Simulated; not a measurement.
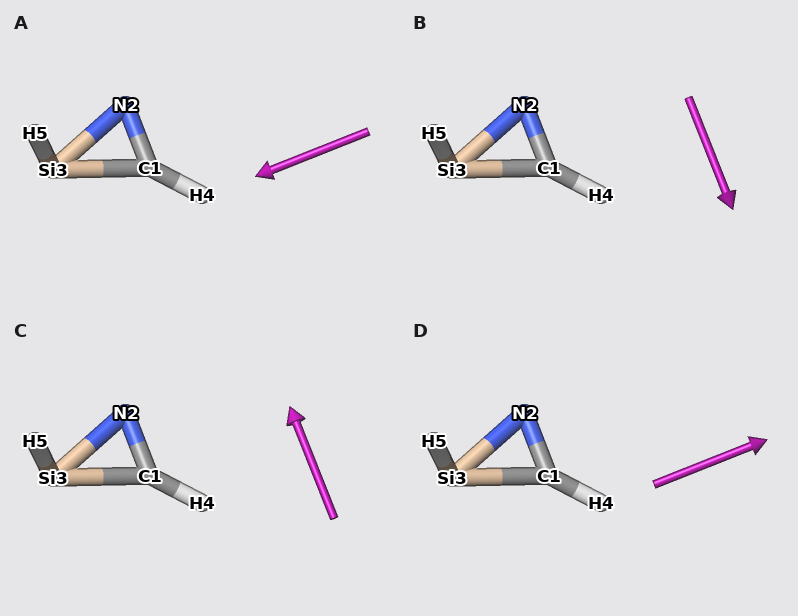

The same molecule four times, each with an arrow. Charge 0, doublet. Computed geometry: PBE-D4/def2-SVP optimisation. No frequency run is at hand to confirm it as a minimum. Level of theory: UKS PBE-D4/def2-SVP.

**Which arrow points along the dipole moment, from the negative to the positive end?**

B. The dipole moment is 1.43 D; it points from the side of N2 to the side of H4 (the outermost atoms at the two ends).

The run behind this (5 atoms in its input) took 14 s on 2 threads of Arm Neoverse V2. The host was shared, so the time is rough. The program was a development build.
